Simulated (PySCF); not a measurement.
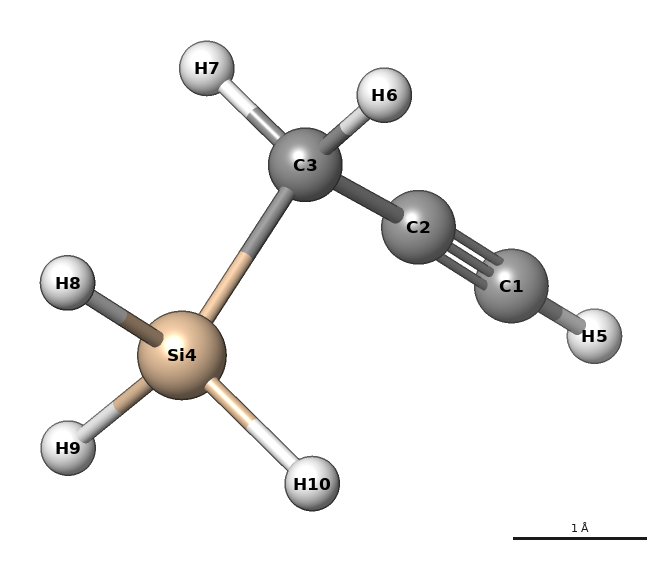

Orthographic view with a scale bar. The computed structure is the end point of a PBE0-D3(BJ)/def2-SVP optimisation. No frequency run is at hand to confirm it as a minimum.

Write Cartesian coordinates in Å in the frame of the picture: x to the right, y up, z towards the viewer, origin at the mean of the atomic positions.

```xyz
10
C3H6Si
C    1.55  -0.08  -1.82
C    0.85   0.36  -0.94
C    0.00   0.83   0.14
Si  -0.93  -0.61   0.97
H    2.18  -0.46  -2.61
H    0.60   1.35   0.91
H   -0.74   1.55  -0.24
H   -1.79  -0.06   2.07
H   -1.78  -1.30  -0.03
H    0.05  -1.57   1.55
```

Time and hardware: the PBE0-D3(BJ)/def2-SVP geometry optimisation behind this (10 atoms in its input) needed 12 s on one thread of Intel Xeon 6975P-C, with a peak memory of 0.38 GiB. The host was shared, so the time is rough.
